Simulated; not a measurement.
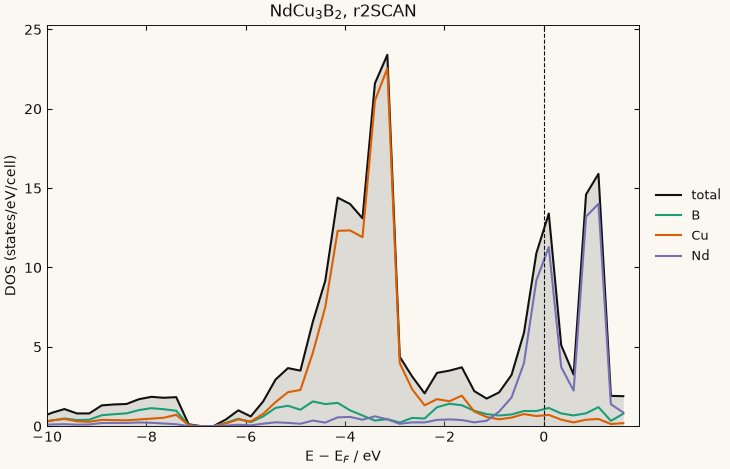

Density of states. Energies are counted from the Fermi level. The partial curves are projected on Löwdin-orthogonalised atomic shells.

The input:

```
crystal:
  lattice:
    - [5.52210086, 0.0, 0.0]
    - [-2.76105043, 4.78228283, 0.0]
    - [0.0, 0.0, 3.15025185]
  atoms:
    - { symbol: Nd, position: [0.0, 0.0, 0.0] }
    - { symbol: Cu, position: [0.5, 0.0, 0.5] }
    - { symbol: Cu, position: [0.5, 0.5, 0.5] }
    - { symbol: Cu, position: [0.0, 0.5, 0.5] }
    - { symbol: B, position: [0.33333, 0.66667, 0.0] }
    - { symbol: B, position: [0.66667, 0.33333, 0.0] }
  symmetry: { detect: false, time_reversal: true }
kpoints:
  mp_grid: { grid: [5, 5, 7], shift: [0, 0, 0] }
magnetization:
  spin_polarized: false
scf:
  occupations: { method: fermi_dirac }
  lower_state_search: "off"
  max_iter: 200
hamiltonian:
  pseudopotentials: { kind: paw }
  xc: r2scan
basis:
  ecutwfc: 500
  fft_grid_basis: typed
output:
  forces: true
  stress: true
  eigenvalues: true
  bader: true
  populations: true
  elf: true
  write_potential: true
  volumetric_format: npy
  dos:
    e_range: [-12, 8]
    de: 0.05
    projected: { site_lists: { B: [B], Cu: [Cu], Nd: [Nd] } }
checkpoint:
  read: saved_state
```

Question: Metal or insulator, and how many states lie at the Fermi level?

Answer: It is a metal. The density of states at the Fermi level is about 12 per eV and cell (mean within 0.25 eV), or 2 per atom.

Question: Where is the tallest peak in the window, and which states make it?

Answer: The tallest peak in the window is at −3.2 eV; by projected weight it is Cu almost alone.

Question: Which states dominate at the Fermi level?

Answer: By projected weight, the states within 0.3 eV of the Fermi level are Nd (85 %).

The open f shell carries no moment in this run, so this isn't likely the ground state. This magnetic state lies 485 meV an atom above the lowest one found. The structure was built from a prototype or by substitution, so it need not be a known phase. The cell is at −15 GPa in this functional. Spin-orbit coupling is left out, which matters for Nd.

The run behind this (6 atoms in its input) took 4.1 min (wall time) on one thread (processor not recorded). The program was a development build.
